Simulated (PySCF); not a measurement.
**F6Te, SMILES `F[Te](F)(F)(F)(F)F`: what the electrons do**

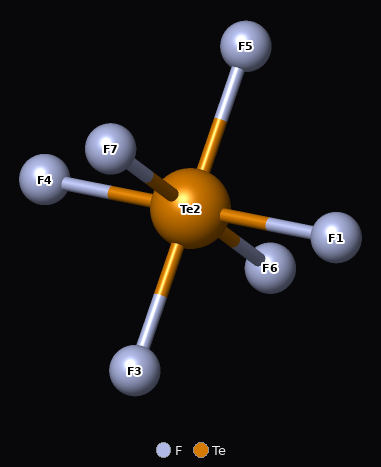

The molecule, with its atoms numbered as below. No frequency check shows the geometry to be a minimum.

Coordinates in Å:

```
F1       1.4008    0.0943    1.2519
Te2      0.0002   -0.0001   -0.0001
F3      -0.7317   -1.4642    0.9266
F4      -1.4003   -0.0945   -1.2521
F5       0.7295    1.4655   -0.9264
F6       1.0225   -1.1765   -1.0532
F7      -1.0219    1.1761    1.0533
```

## 1. Bonding charge

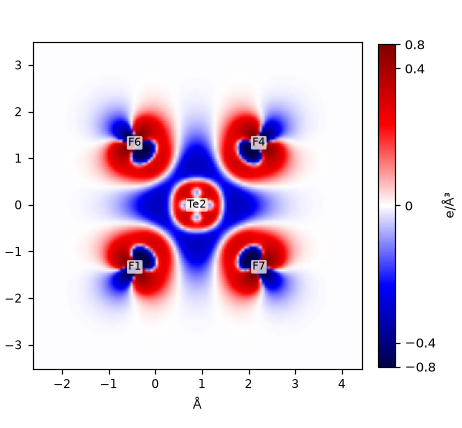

Deformation density (molecule less spherical, spin-averaged free atoms) in the plane of F1, Te2, F4, F6 and F7; colour scale in e/Å³, logarithmic beyond ±0.1; red: gain, blue: loss.

Computed with PySCF, PBE/def2-TZVP, geometry: GFN2-xTB. Core potentials replace the inner electrons of Te; spin–orbit coupling isn't included.

**How much density has each bond in this plane gained at its critical point, relative to the free atoms?**

Te2–F4, Te2–F7, F1–Te2 and Te2–F6: +0.03 e/Å³ at the bond critical point (bond length 1.88 Å, Mayer order 1.0); up to 0.6 Å beside the axis the gain reaches +0.17 e/Å³. In all, 1.7 electrons gather in the regions of gain relative to the promolecule. A small or negative value marks a very polar bond, one between electron-rich atoms, whose free-atom densities already overlap strongly, a long bond to a heavier atom, or a closed-shell contact such as a hydrogen bond.

**Where do the Hirshfeld charges lie?**

The highest Hirshfeld charge is on Te2 (+0.89 e), the lowest on F1, F3, F4, F5, F6 and F7 (−0.15 e).

| atom | charge (e) |
| --- | --- |
| F1 | −0.15 |
| Te2 | +0.89 |
| F3 | −0.15 |
| F4 | −0.15 |
| F5 | −0.15 |
| F6 | −0.15 |
| F7 | −0.15 |

## 2. Bond critical points

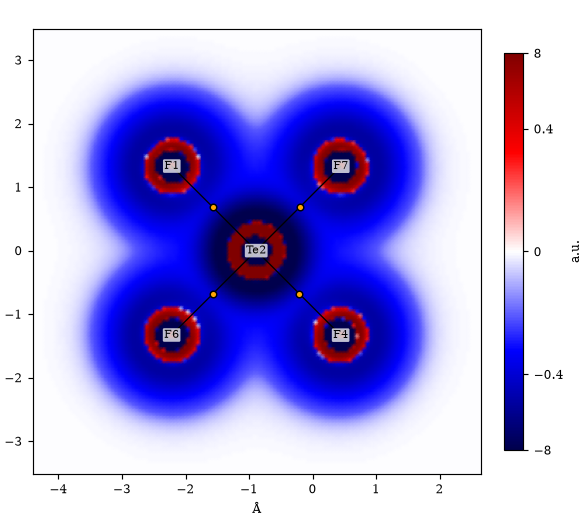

Negative Laplacian of the density (−∇²ρ) in the plane of F1, Te2, F4, F6 and F7 (red positive, blue negative, colour scale in a.u., logarithmic beyond ±0.04), with bond paths and bond critical points (dots).

**At which bond critical points in this plane is charge locally concentrated, and at which depleted?**

At none is it concentrated. Depleted (∇²ρ > 0): Te2–F4, Te2–F7, F1–Te2 and Te2–F6 (+0.47 a.u., H = −0.070).

## 3. Local ionisation energy

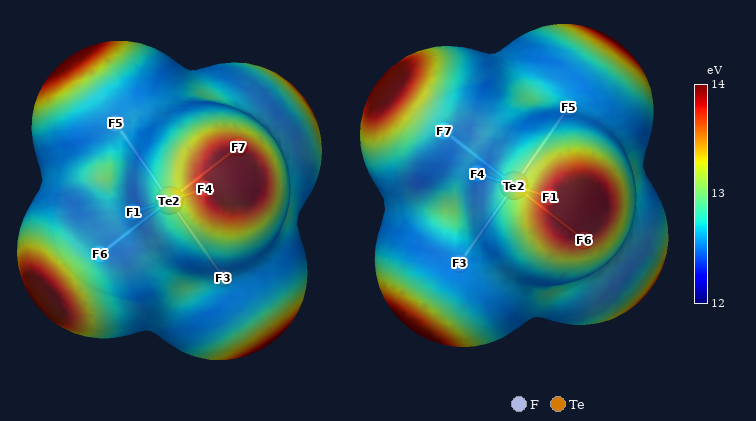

Average local ionisation energy on the surface of electron density 0.001 a.u. (back view left, front view right).

**Where are the most loosely bound electrons on this surface?**

The lowest value is 12.5 eV, 1.7 Å from F5, and at like points elsewhere. For comparison, the highest occupied orbital lies at −10.6 eV.

**What volume does the surface enclose, and what is the dipole moment?**

About 110 Å³; the dipole moment is 0.0 D.

## 4. In an electric field

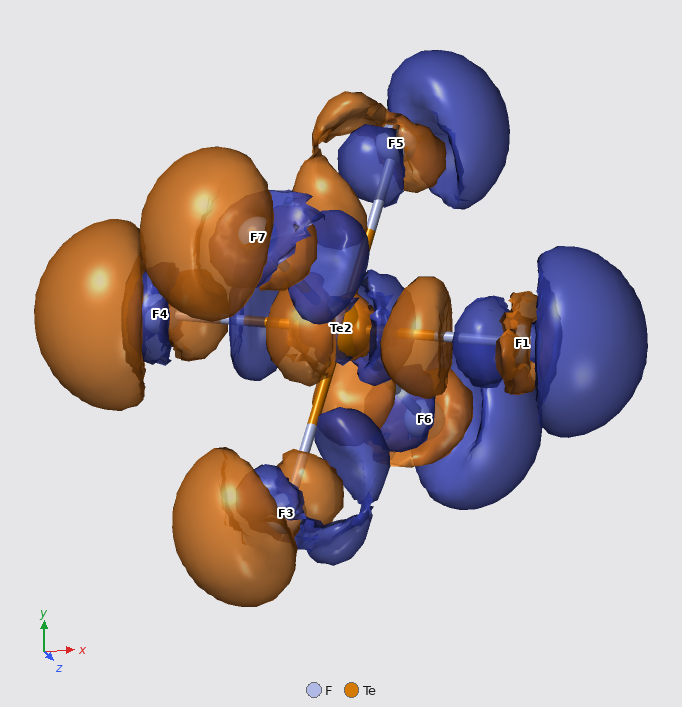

Change of the electron density in a uniform field of 0.21 V/Å, surfaces at ±0.0015 e/Å³ (orange: gain, blue: loss).

PySCF calculation, PBE/def2-TZVP, gas phase; geometry: GFN2-xTB. Core potentials replace the inner electrons of Te; spin–orbit coupling isn't included. A basis without diffuse functions makes polarisabilities too small.

**Along which Cartesian direction does the field point?**

Along +x: electrons gather on the −x side, against the field.

**How large is the response?**

The induced dipole is 0.41 D (along the field); α along this axis, from the fields in both directions, is 40 bohr³ (6.0 Å³).

**Which atoms gain and lose the most charge?**

Electrons gather most on F4 (Hirshfeld charge changes by −0.010 e) and leave F1 most (+0.010 e); 0.041 electrons are displaced in all.

Of two timed runs behind this (inputs of 7 atoms), the shorter took 41 s of wall time and the longer 1.7 min, on one thread of Intel Xeon Platinum 8259CL (Skylake/Cascade Lake). The hosts were shared with other jobs, which can slow a run.
